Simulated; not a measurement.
# IrO: magnetic states

Aim, for IrO: relax the cell, then find which magnetic order is lowest.

Method: DFT PBE, scalar-relativistic, plane waves, PAW for the base; runs at other levels say so in their headings and inputs.

1 further run of the same task is left out (it didn't finish).

**1. The starting structure**

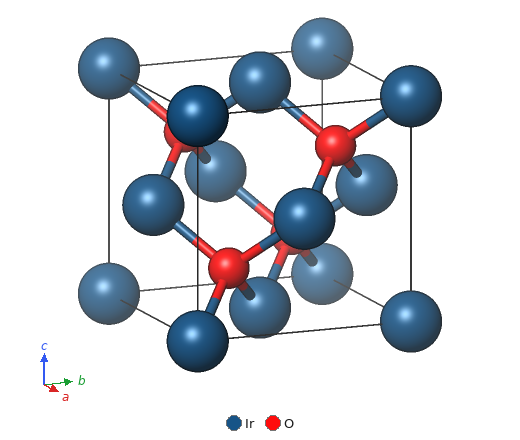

Start, viewed slightly off an axis; iridium blue, oxygen red. Atoms on the faces are drawn again on the opposite ones. The cell drawn here is the conventional one.

Structure file:

```cif
data_structure
_symmetry_space_group_name_H-M 'P 1'
_symmetry_Int_Tables_number 1
_cell_length_a 3.0808
_cell_length_b 3.0808
_cell_length_c 3.0808
_cell_angle_alpha 60.000
_cell_angle_beta 60.000
_cell_angle_gamma 60.000
_cell_volume 20.68
loop_
_atom_site_label
_atom_site_type_symbol
_atom_site_fract_x
_atom_site_fract_y
_atom_site_fract_z
_atom_site_occupancy
Ir1 Ir 0.00000 0.00000 0.00000 1
O1 O 0.25000 0.25000 0.25000 1
```

The structure is invented: a known structure type filled with these elements, not a reported compound.

**2. Quick check of gap, pressure and forces**

input.yaml

```yaml
crystal:
  lattice:
    - [0.0, 2.1784500668, 2.1784500668]
    - [2.1784500668, 0.0, 2.1784500668]
    - [2.1784500668, 2.1784500668, 0.0]
  atoms:
    - { symbol: Ir, position: [0.0, 0.0, 0.0], spin: 1.0 }
    - { symbol: O, position: [0.25, 0.25, 0.25] }
basis:
  ecutwfc: 420
kpoints:
  mp_grid: { grid: [8, 8, 8] }
hamiltonian:
  xc: pbe
scf:
  occupations: { method: gaussian, width: 0.1 }
  lower_state_search: "off"
output:
  forces: true
  stress: true
  eigenvalues: true
  populations: true
magnetization:
  spin_polarized: true
```

Started as:

```
> dft run input.yaml --threads 1 --pin off --max-ram 2560MiB --backend cpu --events-out ev --progress --plain --runs-dir out
```

What it wrote, cut to the lines that bear on the results:

```text
[...]
SCF converged after 18 iterations
Magnetization: -0.0000 μB (11.5000 up, 11.5000 down)
Absolute magnetization: 0.0000 μB (∫|ρ↑−ρ↓|, with the PAW one-centre terms)
Spin contamination: 0.0000 ħ² per cell (⟨S²⟩ above its minimum at these occupations)
Per-site moments (μB) at R_I (Å): [(-4.600990855059062e-6, 0.7782196532239419), (-1.0871078951323437e-6, 0.7782196532239419)]
Free energy (F): -12497.398913 eV
[...]
E sigma→0 (E₀):  -12497.392491 eV
Entropy (-TS):   -0.012844 eV (-6.422 meV/atom)
Fermi energy:    22.583447 eV
[...]
--- Forces (eV/Å), atoms counted from 1 ---
  atom   1  Ir    -0.00000000     0.00000000     0.00000000
  atom   2  O      0.00000000    -0.00000000     0.00000000
[...]
--- Stress (GPa, compression-positive) ---
       95.698226      -0.000000       0.000000
       -0.000000      95.698226      -0.000000
        0.000000      -0.000000      95.698226
  P = ⅓ Tr σ = 95.6982 GPa (956.982 kbar)
--- Band table (eV; the first three rows and the last of 58) ---
  k-point 0 ↑: bands = ["-71.2828", "-28.2305", "-28.2305", "-28.2305", "-2.1073", "11.1524", "11.1524", "11.1524", "18.8968", "18.8968", "19.0302", "24.5652", "24.5652", "24.5652", "36.4708", "36.4708"]
[...]
--- Löwdin populations: 2 sites ---
  site symbol       q [e]    m [muB]
     0     Ir     16.1781    -0.0000
     1      O      6.5948    -0.0000
  spilling = 0.009876 (of n_electrons = 23.000000)
```

Run time: 7.6 s. Hardware: 1 thread of AMD EPYC 7R43 (Zen 3), shared host; peak memory 0.34 GiB.

By site:

```tsv
atom	Löwdin electrons
Ir1	16.18
O2	6.59
```

The Löwdin counts miss 0.23 of the 23 electrons, which the atomic orbitals do not span, so they are no charges.

The probe gives pressure 95.7 GPa, largest force 0.00 eV/Å, gap on this mesh none (metal). With stress or forces this large, a rough relaxation on a coarse mesh goes ahead of the careful one.

**3. Coarse relaxation**

input.yaml

```yaml
crystal:
  lattice:
    - [0.0, 2.1784500668, 2.1784500668]
    - [2.1784500668, 0.0, 2.1784500668]
    - [2.1784500668, 2.1784500668, 0.0]
  atoms:
    - { symbol: Ir, position: [0.0, 0.0, 0.0] }
    - { symbol: O, position: [0.25, 0.25, 0.25] }
basis:
  ecutwfc: 420
kpoints:
  mp_grid: { grid: [8, 8, 8] }
hamiltonian:
  xc: pbe
scf:
  occupations: { method: gaussian, width: 0.1 }
output:
  forces: true
  stress: true
  eigenvalues: true
relax:
  adjacent_minimum: "off"
  f_tol: 0.05
  max_steps: 80
  cell: { stress_tol: 0.5 }
```

Started as:

```
> dft run input.yaml --threads 1 --pin off --max-ram 2560MiB --backend cpu --events-out ev --progress --plain --runs-dir out
```

What it wrote:

```text
Warning: RAYON_NUM_THREADS=1 ignored (pool sized by the plan → 1); use --threads N
Engine: dft, x86_64-unknown-linux-gnu
Pseudopotentials: kind: paw
Pseudopotential: Ir, paw, valence charge 17, recommended cutoff 420 eV (normal), Ir.paw
Pseudopotential: O, paw, valence charge 6, recommended cutoff 420 eV (normal), O.paw
Functional definition: PBE
  parameter kappa = 0.804
  parameter beta = 0.06672455060314922
  exchange = pbe_x(kappa = kappa, mu = beta*pi^2/3)
  correlation = pbe_c(beta = beta)
Crystal: 2 atoms, lattice volume = 20.676 Å³
Basis set: ecut = 420 eV, 411 PW (Γ), exchange–correlation on 48×48×48 points (8 copies of the dense FFT grid, shifted against one another)
Bands: 16, of which v1, the nominal top of the filled ones, is band 12 counted from 1 (11 counted from 0)
Symmetry: 24 space group operations
Space group: F-43m (ITA 216), of the structure as read, at distance tolerance 2.7e-5 Å
k-points: 29 of 512 (time reversal used)
Non-local potential: Ir, projectors of the file, l = 0: 3, l = 1: 2, l = 2: 2, l = 3: 1
Non-local potential: O, projectors of the file, l = 0: 2, l = 1: 2, l = 2: 1
PAW form: soft (Blöchl's): semilocal exchange-correlation on the pseudo side does not see the compensation charge
PAW one-centre angular grid: Ir, 590 points (default); XC on 64 Gauss nodes
PAW one-centre angular grid: O, 110 points (default); XC on 64 Gauss nodes
Initial density: superposition of atomic densities (neutral atoms: chi_scale 0, normalization atom), corrected by the library's trained network
Initial wavefunctions: pseudopotential atomic-orbital guess
Functional: x = pbe(κ = 0.804, μ = 0.2195149727645171), c = pbe(β = 0.06672455060314922)
SCF iter   1: F=—  HF=-12497.433377 eV  |F-HF|=—  |Δ(HF+E_count)|=         —  Δρ=2.61e-2  dr2=1.70e-1  ethr=1.77e-3  ⟨swp⟩=4.9  Hψ=2155  notcnv=0
preconditioner: auto → none  [metal: Δε(μ)=0.024 eV  Ē_g=14.745 eV  σ=0.100 eV  W_gap=0.14  n_scr=8 (ndim 8)  ℏωp=31.6 eV  f_vac=0.008  D(μ)=2.71/eV (n_scr^D=50)  sad-step TF]
SCF iter   2: F=—  HF=-12497.414648 eV  |F-HF|=—  |Δ(HF+E_count)|=   1.87e-2  Δρ=1.79e-2  dr2=8.21e-2  ethr=7.40e-4  ⟨swp⟩=1.8  Hψ=724  notcnv=0
SCF iter   3: F=—  HF=-12497.398955 eV  |F-HF|=—  |Δ(HF+E_count)|=   1.57e-2  Δρ=1.70e-3  dr2=4.87e-4  ethr=3.57e-4  ⟨swp⟩=2.1  Hψ=671  notcnv=0  defer=1
SCF iter   4: F=—  HF=-12497.398888 eV  |F-HF|=—  |Δ(HF+E_count)|=   6.68e-5  Δρ=3.02e-4  dr2=9.91e-6  ethr=2.12e-6  ⟨swp⟩=2.1  Hψ=656  notcnv=0  defer=1
SCF iter   5: F=—  HF=-12497.398913 eV  |F-HF|=—  |Δ(HF+E_count)|=   2.48e-5  Δρ=4.41e-5  dr2=1.07e-7  ethr=4.31e-8  ⟨swp⟩=2.1  Hψ=688  notcnv=0  defer=1
SCF iter   6: F=-12497.398913 eV  HF=-12497.398913 eV  |F-HF|=1.04e-9  |Δ(HF+E_count)|=   8.82e-8  Δρ=4.61e-6  dr2=1.33e-9  ethr=4.35e-10  ⟨swp⟩=6.0  Hψ=2004  notcnv=0
SCF 1 converged in 6 iterations: F = -12497.398913 eV  dr2 = 1.33e-9
relax step   1: F+E_penalty+E_count = -12497.39891325 eV  Δ(F+E_penalty+E_count) = +0.000e0 eV  max|allowed force component| = 4.811e-16 eV/Å  Δτ_max = 0.0000 Å  P = +95.698 GPa  Ω = 20.676 Å³  (6 SCF iters, dr2 threshold 1.00e-7 eV, accepted)
Crystal: 2 atoms, lattice volume = 23.850 Å³
Basis set: ecut = 420 eV, 459 PW (Γ), exchange–correlation on 48×48×48 points (8 copies of the dense FFT grid, shifted against one another)
Initial density: handed on by an earlier stage of this run
Initial wavefunctions: those handed on with the density
iter 1 solved again at ethr=4.00e-4 eV; its pass at ethr=3.10e-3 eV (dr2=9.21e-2 eV) is discarded
SCF iter   1: F=—  HF=-12498.587297 eV  |F-HF|=—  |Δ(HF+E_count)|=         —  Δρ=2.42e-2  dr2=9.21e-2  ethr=4.00e-4  ⟨swp⟩=1.0  Hψ=2762  notcnv=0
preconditioner: auto → none  [metal: Δε(μ)=0.013 eV  Ē_g=13.136 eV  σ=0.100 eV  W_gap=0.07  n_scr=8 (ndim 8)  ℏωp=29.4 eV  f_vac=0.004  D(μ)=1.93/eV (n_scr^D=14)]
SCF iter   2: F=—  HF=-12498.570660 eV  |F-HF|=—  |Δ(HF+E_count)|=   1.66e-2  Δρ=8.70e-3  dr2=1.37e-2  ethr=4.00e-4  ⟨swp⟩=2.0  Hψ=615  notcnv=0
SCF iter   3: F=—  HF=-12498.569144 eV  |F-HF|=—  |Δ(HF+E_count)|=   1.52e-3  Δρ=1.08e-3  dr2=1.47e-4  ethr=5.95e-5  ⟨swp⟩=2.4  Hψ=646  notcnv=0
SCF iter   4: F=—  HF=-12498.569220 eV  |F-HF|=—  |Δ(HF+E_count)|=   7.62e-5  Δρ=2.46e-4  dr2=7.53e-6  ethr=6.38e-7  ⟨swp⟩=2.2  Hψ=634  notcnv=0
iter 5 did not close the SCF: its close was put off for the readings that it lacked (scf_convergence_deferred on its scf_iter line)
SCF iter   5: F=-12498.569223 eV  HF=-12498.569223 eV  |F-HF|=4.38e-9  |Δ(HF+E_count)|=   2.25e-6  Δρ=1.70e-5  dr2=2.32e-8  ethr=3.27e-8  ⟨swp⟩=2.3  Hψ=640  notcnv=0
SCF iter   6: F=-12498.569223 eV  HF=-12498.569223 eV  |F-HF|=7.08e-10  |Δ(HF+E_count)|=   1.15e-8  Δρ=2.98e-6  dr2=1.10e-9  ethr=1.01e-10  ⟨swp⟩=1.8  Hψ=1517  notcnv=0
SCF 2 converged in 6 iterations: F = -12498.569223 eV  dr2 = 1.10e-9
relax step   2: F+E_penalty+E_count = -12498.56922258 eV  Δ(F+E_penalty+E_count) = -1.170e0 eV  max|allowed force component| = 4.071e-16 eV/Å  Δτ_max = 0.0000 Å  P = +30.806 GPa  Ω = 23.850 Å³  energy of the carried Pulay correction = -1.063e-2 eV  (6 SCF iters, dr2 threshold 2.00e-7 eV, accepted)
Crystal: 2 atoms, lattice volume = 25.720 Å³
Basis set: ecut = 420 eV, 531 PW (Γ), exchange–correlation on 48×48×48 points (8 copies of the dense FFT grid, shifted against one another)
iter 1 solved again at ethr=4.90e-5 eV; its pass at ethr=3.10e-3 eV (dr2=1.13e-2 eV) is discarded
SCF iter   1: F=—  HF=-12498.783813 eV  |F-HF|=—  |Δ(HF+E_count)|=         —  Δρ=8.74e-3  dr2=1.13e-2  ethr=4.90e-5  ⟨swp⟩=1.0  Hψ=2756  notcnv=0
preconditioner: auto → none  [metal: Δε(μ)=0.168 eV  Ē_g=12.442 eV  σ=0.100 eV  W_gap=0.49  n_scr=8 (ndim 8)  ℏωp=28.4 eV  f_vac=0.006  D(μ)=2.00/eV (n_scr^D=14)]
SCF iter   2: F=—  HF=-12498.781976 eV  |F-HF|=—  |Δ(HF+E_count)|=   1.84e-3  Δρ=3.20e-3  dr2=1.62e-3  ethr=4.90e-5  ⟨swp⟩=2.0  Hψ=590  notcnv=0
SCF iter   3: F=—  HF=-12498.781967 eV  |F-HF|=—  |Δ(HF+E_count)|=   8.51e-6  Δρ=4.20e-4  dr2=2.31e-5  ethr=7.03e-6  ⟨swp⟩=2.3  Hψ=614  notcnv=0
SCF iter   4: F=—  HF=-12498.782001 eV  |F-HF|=—  |Δ(HF+E_count)|=   3.41e-5  Δρ=1.03e-4  dr2=1.19e-6  ethr=1.00e-7  ⟨swp⟩=2.4  Hψ=640  notcnv=0
iter 5 did not close the SCF: its close was put off for the readings that it lacked (scf_convergence_deferred on its scf_iter line)
SCF iter   5: F=-12498.782002 eV  HF=-12498.782002 eV  |F-HF|=1.13e-9  |Δ(HF+E_count)|=   7.53e-7  Δρ=7.43e-6  dr2=7.41e-9  ethr=5.19e-9  ⟨swp⟩=2.3  Hψ=628  notcnv=0
SCF iter   6: F=-12498.782002 eV  HF=-12498.782002 eV  |F-HF|=1.15e-10  |Δ(HF+E_count)|=   1.87e-9  Δρ=9.87e-7  dr2=1.61e-10  ethr=3.22e-11  ⟨swp⟩=1.7  Hψ=1414  notcnv=0
SCF 3 converged in 6 iterations: F = -12498.782002 eV  dr2 = 1.61e-10
relax step   3: F+E_penalty+E_count = -12498.78200220 eV  Δ(F+E_penalty+E_count) = -2.128e-1 eV  max|allowed force component| = 3.331e-16 eV/Å  Δτ_max = 0.0000 Å  P = +7.976 GPa  Ω = 25.720 Å³  energy of the carried Pulay correction = -1.621e-2 eV  (6 SCF iters, dr2 threshold 2.00e-7 eV, accepted)
[... 12 lines left out ...]
relax step   4: F+E_penalty+E_count = -12498.80002265 eV  Δ(F+E_penalty+E_count) = -1.802e-2 eV  max|allowed force component| = 3.146e-16 eV/Å  Δτ_max = 0.0000 Å  P = +1.052 GPa  Ω = 26.444 Å³  energy of the carried Pulay correction = -1.826e-2 eV  (6 SCF iters, dr2 threshold 2.00e-7 eV, accepted)
[... 13 lines left out ...]
relax step   5: F+E_penalty+E_count = -12498.80008241 eV  Δ(F+E_penalty+E_count) = -5.976e-5 eV  max|allowed force component| = 3.146e-16 eV/Å  Δτ_max = 0.0000 Å  P = +0.004 GPa  Ω = 26.562 Å³  energy of the carried Pulay correction = -1.859e-2 eV  (6 SCF iters, dr2 threshold 2.00e-7 eV, accepted)
[... 10 lines left out ...]
relax step   6: F+E_penalty+E_count = -12498.87611504 eV  Δ(F+E_penalty+E_count) = -7.603e-2 eV  max|allowed force component| = 2.591e-16 eV/Å  Δτ_max = 0.0000 Å  P = +4.050 GPa  Ω = 26.562 Å³  stress off target by 4.05e0 GPa  SCF on the basis re-selected at this cell (its energy is not comparable with the rows above)  (6 SCF iters)
[... 13 lines left out ...]
relax step   7: F+E_penalty+E_count = -12498.88138039 eV  Δ(F+E_penalty+E_count) = -5.265e-3 eV  max|allowed force component| = 3.238e-16 eV/Å  Δτ_max = 0.0000 Å  P = +0.643 GPa  Ω = 27.033 Å³  energy of the carried Pulay correction = -1.554e-3 eV  (6 SCF iters, dr2 threshold 2.00e-7 eV, accepted)
[... 13 lines left out ...]
relax step   8: F+E_penalty+E_count = -12498.88124470 eV  Δ(F+E_penalty+E_count) = +1.357e-4 eV  max|allowed force component| = 2.405e-16 eV/Å  Δτ_max = 0.0000 Å  P = +0.026 GPa  Ω = 27.124 Å³  energy of the carried Pulay correction = -1.879e-3 eV  (6 SCF iters, dr2 threshold 2.00e-7 eV, accepted)
iter 1 solved again at ethr=7.22e-8 eV; its pass at ethr=3.10e-3 eV (dr2=1.66e-5 eV) is discarded
SCF iter   1: F=—  HF=-12498.882844 eV  |F-HF|=—  |Δ(HF+E_count)|=         —  Δρ=3.04e-4  dr2=1.50e-6  ethr=7.22e-8  ⟨swp⟩=3.0  Hψ=3330  notcnv=0
SCF iter   2: F=—  HF=-12498.882980 eV  |F-HF|=—  |Δ(HF+E_count)|=   1.37e-4  Δρ=1.48e-4  dr2=2.74e-7  ethr=6.52e-9  ⟨swp⟩=2.1  Hψ=582  notcnv=0
SCF iter   3: F=—  HF=-12498.883019 eV  |F-HF|=—  |Δ(HF+E_count)|=   3.84e-5  Δρ=1.47e-5  dr2=7.09e-9  ethr=1.19e-9  ⟨swp⟩=2.2  Hψ=700  notcnv=0
iter 4 did not close the SCF: its close was put off for the readings that it lacked (scf_convergence_deferred on its scf_iter line)
SCF iter   4: F=-12498.883019 eV  HF=-12498.883019 eV  |F-HF|=1.82e-9  |Δ(HF+E_count)|=   3.40e-7  Δρ=1.77e-6  dr2=4.80e-10  ethr=3.08e-11  ⟨swp⟩=3.0  Hψ=788  notcnv=0
iter 5 did not close the SCF: its close was put off for the readings that it lacked (scf_convergence_deferred on its scf_iter line)
SCF iter   5: F=-12498.883019 eV  HF=-12498.883019 eV  |F-HF|=2.18e-11  |Δ(HF+E_count)|=   2.03e-9  Δρ=2.37e-7  dr2=5.32e-12  ethr=2.09e-12  ⟨swp⟩=2.9  Hψ=786  notcnv=0
SCF iter   6: F=-12498.883019 eV  HF=-12498.883019 eV  |F-HF|=1.82e-12  |Δ(HF+E_count)|=  2.36e-11  Δρ=3.92e-8  dr2=8.87e-14  ethr=1.00e-12  ⟨swp⟩=1.0  Hψ=1044  notcnv=0
SCF 9 converged in 6 iterations: F = -12498.883019 eV  dr2 = 8.87e-14
relax step   9: F+E_penalty+E_count = -12498.88301918 eV  Δ(F+E_penalty+E_count) = -1.774e-3 eV  max|allowed force component| = 3.146e-16 eV/Å  Δτ_max = 0.0000 Å  P = +0.034 GPa  Ω = 27.124 Å³  stress off target by 3.42e-2 GPa  SCF on the basis re-selected at this cell (its energy is not comparable with the rows above)  (6 SCF iters)
basis re-selected at this cell: Δ(F+E_penalty+E_count) = -1.774e-3 eV, ΔP = +0.008 GPa vs the last step (what re-selecting the basis moved, of the pressure what is left beyond the Pulay correction that the steps carried, after the strain that the cell walked since its last selection, with what the two solves' SCF thresholds leave and, on support functions, any second-order correction that the steps lacked; it is no measure of the basis error at this ecutwfc). This SCF's stress stands 3.42e-2 GPa from its target on what of the cell is left free (relax.cell.stress_tol is 5.00e-1 GPa) and its largest allowed force component is 3.15e-16 eV/Å (relax.f_tol is 5.00e-2 eV/Å): within both
SCF converged after 6 iterations
Free energy (F): -12498.883019 eV
Harris-Foulkes:  -12498.883019 eV  (|F-HF|=1.82e-12)
Internal energy: -12498.872490 eV  (E = F + TS)
E sigma→0 (E₀):  -12498.877755 eV
Entropy (-TS):   -0.010529 eV (-5.265 meV/atom)
Fermi energy:    15.332403 eV
--- Per-component energies (eV) ---
  E_band       = -230.880094
  E_kinetic    = 796.654121
  E_local      = -1910.834059  (includes V_loc(G=0)·N_el)
  E_nonlocal   = 122.373532
  E_hartree    = 709.149693
  E_xc         = -338.481396
  E_vxc        = -389.831006  (∫ρ·V_xc dr)
  E_paw        = -9381.416471  (= ΣΔE_a)
  E_vpaw       = -267.544448  (= ΣTr[D̂ρ^β])
  E_aug_tail   = 0.002374  (compensation charges beyond the density's cutoff)
  E_ewald      = -2496.320285
  E_smearing   = -0.010529  (= −TS)
  E_closure    = -0.000000  (closes the sum)
  Σ components = -12498.883019   (vs F -12498.883019, Δ=0.00e0)
--- Forces (eV/Å), atoms counted from 1 ---
  atom   1  Ir    -0.00000000    -0.00000000    -0.00000000
  atom   2  O      0.00000000    -0.00000000     0.00000000
  max |Σ_I F_I| component: 6.48e-17 eV/Å
--- Stress (GPa, compression-positive) ---
        0.034187       0.000000       0.000000
        0.000000       0.034187       0.000000
        0.000000       0.000000       0.034187
  P = ⅓ Tr σ = 0.0342 GPa (0.342 kbar)
--- Band table (eV; the first three rows and the last of 29) ---
  k-point 0: bands = ["-77.2827", "-34.1755", "-34.1755", "-34.1755", "-6.1506", "7.2306", "7.2306", "7.2306", "12.8273", "13.0879", "13.0879", "16.9506", "16.9506", "16.9506", "28.3306", "28.3306"]
  k-point 1: bands = ["-77.2823", "-34.1881", "-34.1774", "-34.1774", "-6.0752", "7.0812", "7.3149", "7.3149", "13.0229", "13.0229", "13.4877", "16.5874", "16.9192", "16.9192", "26.4032", "28.5557"]
  k-point 2: bands = ["-77.2814", "-34.2184", "-34.1820", "-34.1820", "-5.8979", "6.9550", "7.5048", "7.5048", "12.9993", "12.9993", "14.5399", "16.1486", "16.6777", "16.6777", "23.6947", "29.0097"]
  k-point 28: bands = ["-77.2792", "-34.2423", "-34.2251", "-34.2071", "-5.5074", "7.3814", "7.7105", "8.6684", "11.9564", "12.7262", "13.8825", "14.7262", "15.9550", "22.1772", "23.2253", "24.7301"]
--- Relaxed structure (7 steps of the walk, 7 accepted, 2 SCFs on fresh bases) ---
  F+E_penalty+E_count = -12498.88301918 eV   max|allowed force component| = 3.146e-16 eV/Å   (the final SCF, on the basis selected at the relaxed cell)
  cell:  # Å, volume = 27.1241 Å³
    - [-2.1962938514626053e-33, 2.3847436053484503, 2.3847436053484503]
    - [2.3847436053484503, -9.327173140456255e-33, 2.3847436053484503]
    - [2.3847436053484503, 2.3847436053484503, -1.0295293753820164e-32]
  atoms:
    - { symbol: Ir, position: [3.6836777780274035e-35, 1.1124706889642774e-33, -1.2303483778611543e-33] }
    - { symbol: O, position: [0.25, 0.25, 0.25] }
```

It took 14 s on 1 thread of AMD EPYC 7R43 (Zen 3), shared host; peak memory 0.36 GiB.

The steps of the relaxation:

```
step  E - E(step 1) (eV/cell)  largest force component (eV/Å)  pressure (GPa)  volume (Å³)
   1                   0.0000                          0.0000           95.70        20.68
   2                  -1.1703                          0.0000           30.81        23.85
   3                  -1.3831                          0.0000            7.98        25.72
   4                  -1.4011                          0.0000            1.05        26.44
   5                  -1.4012                          0.0000            0.00        26.56
   6                  -1.4772                          0.0000            4.05        26.56
   7                  -1.4825                          0.0000            0.64        27.03
   8                  -1.4823                          0.0000            0.03        27.12
   9                  -1.4841                          0.0000            0.03        27.12
```

Step 1 is the start. Steps 6, 9 each repeat the geometry before them on a plane-wave basis chosen anew, so the energy can jump there without any move.

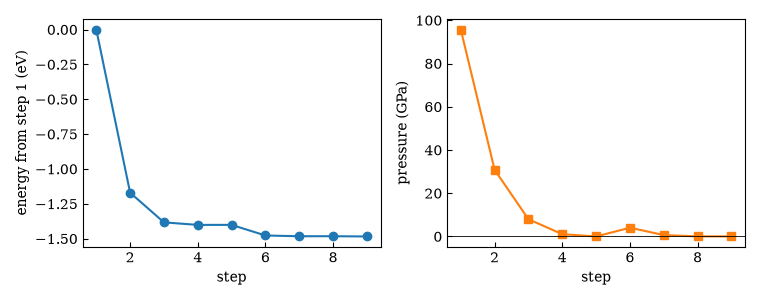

Energy and pressure along the relaxation.

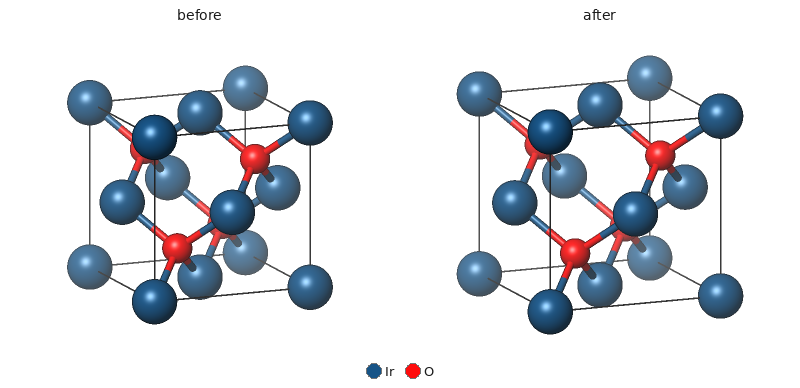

Before and after, at one scale.

Lengths and angles in the start's conventional setting:

|  | before | after | change |
| --- | --- | --- | --- |
| a (Å) | 4.357 | 4.769 | +9.5 % |
| b (Å) | 4.357 | 4.769 | +9.5 % |
| c (Å) | 4.357 | 4.769 | +9.5 % |
| volume (Å³/atom) | 10.34 | 13.56 | +31.2 % |
| shortest distance (Å) | 1.887 | 2.065 | +9.5 % |
| space group (0.01 Å) | F-43m | F-43m | same |

The run keeps the 24 symmetry operations of the start, so it could not have lowered the symmetry.

[end of part 1 of 3]
